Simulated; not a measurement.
# Layer-resolved density of states of Pd(110)-(3x1)-S, longbridge site

The density of states of Pd(110)-(3x1)-S, longbridge site, projected onto the atoms of each layer (PBE, 16 × 8 k-points in the plane). Symbols along the top name the layers, the dashed line is the Fermi level. The brightest or darkest 1 % of values share one colour.

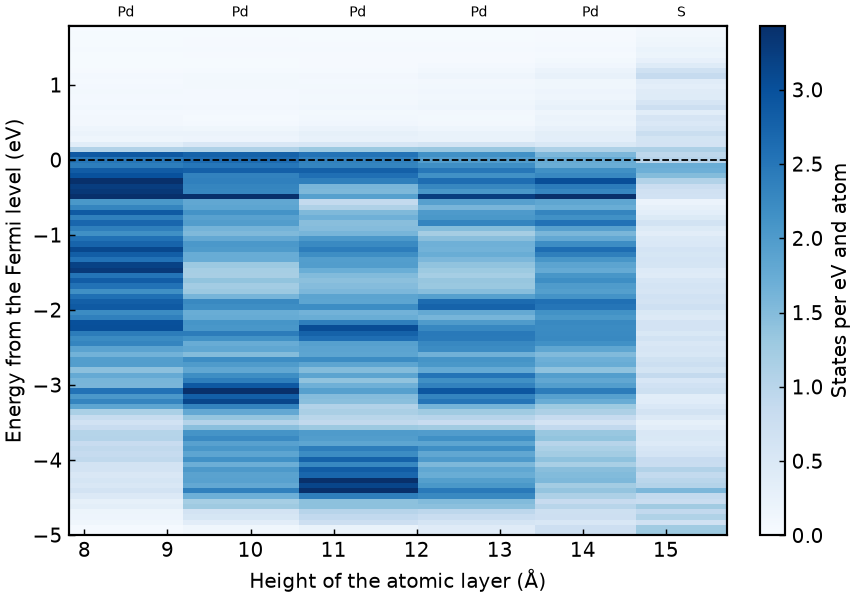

Within 1 eV of the Fermi level the Pd layer at 8.5 Å has the most states, 1.65 per eV and atom, and the S layer at 15.2 Å (one atom a cell, where full layers have three) the fewest, 0.71. Only some of the empty bands were computed, so the map stops below the last of them and may lack states near its top.

Run time: 5.3 min on 4 threads of Arm Neoverse V2, shared host (SCF and DOS, PBE, Pd15S, 16 atoms, k-mesh 16×8×1, cutoff 420 eV).
